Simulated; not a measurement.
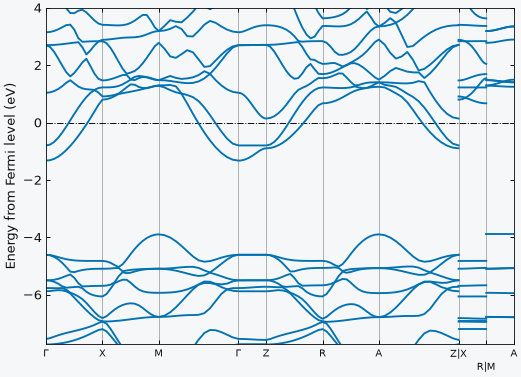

Band structure. Energies are counted from the Fermi level.

The input:

```
crystal:
  lattice:
    - [3.7855010784, 0.0, 0.0]
    - [0.0, 3.7855010784, 0.0]
    - [0.0, 0.0, 7.6934637381]
  atoms:
    - { symbol: Li, position: [0.0, 0.0, 1.0023624993] }
    - { symbol: Li, position: [0.0, 0.0, 0.5408246599] }
    - { symbol: Ta, position: [0.5, 0.5, 0.3583538677] }
    - { symbol: O, position: [0.5, 0.5, 0.1238094908] }
    - { symbol: O, position: [0.5, 0.0, 0.4351686112] }
    - { symbol: O, position: [0.0, 0.5, 0.4351686112] }
basis:
  ecutwfc: 420
kpoints:
  mp_grid: { grid: [10, 10, 6] }
  band_path:
    path:
      - [[0.0, 0.0, 0.0], [0.0, 0.5, 0.0], [0.5, 0.5, 0.0], [0.0, 0.0, 0.0], [0.0, 0.0, 0.5], [0.0, 0.5, 0.5], [0.5, 0.5, 0.5], [0.0, 0.0, 0.5]]
      - [[0.0, 0.5, 0.0], [0.0, 0.5, 0.5]]
      - [[0.5, 0.5, 0.0], [0.5, 0.5, 0.5]]
    npoints: 14
hamiltonian:
  xc: pbe
scf:
  occupations: { method: gaussian, width: 0.1 }
  n_extra_bands: 15
output:
  forces: true
  stress: true
  eigenvalues: true
  populations: true
  dos: { projected: true, de: 0.02, nscf_kmesh: { grid: [12, 12, 8] } }
  bader: true
  write_density: true
  write_potential: true
  elf: true
  volumetric_format: npy
```

Command:
```bash
dft run input.yaml --threads 1 --pin off --max-ram 2560MiB --backend cpu --events-out ev --progress --plain --runs-dir out
```

### Is there a gap at the Fermi level?

A metal: 2 bands cross the Fermi level along this path.

### Which levels at A lie nearest to the Fermi level?

At A the nearest levels lie 3.90 eV below and 1.25 eV above the Fermi level.

The structure is an invented one, so it need not be a known or stable phase. The electron count is odd and the run has no spin polarisation, so a magnetic state may lie lower. Spin-orbit coupling is left out, which matters for Ta.

Time and hardware: the PBE single point behind this (6 atoms in its input) needed 4.4 min (wall time) on one thread of Intel Xeon at 2.5 GHz (Skylake/Cascade Lake), with a peak memory of 0.63 GiB. The host was shared with other jobs. The program was a development build.
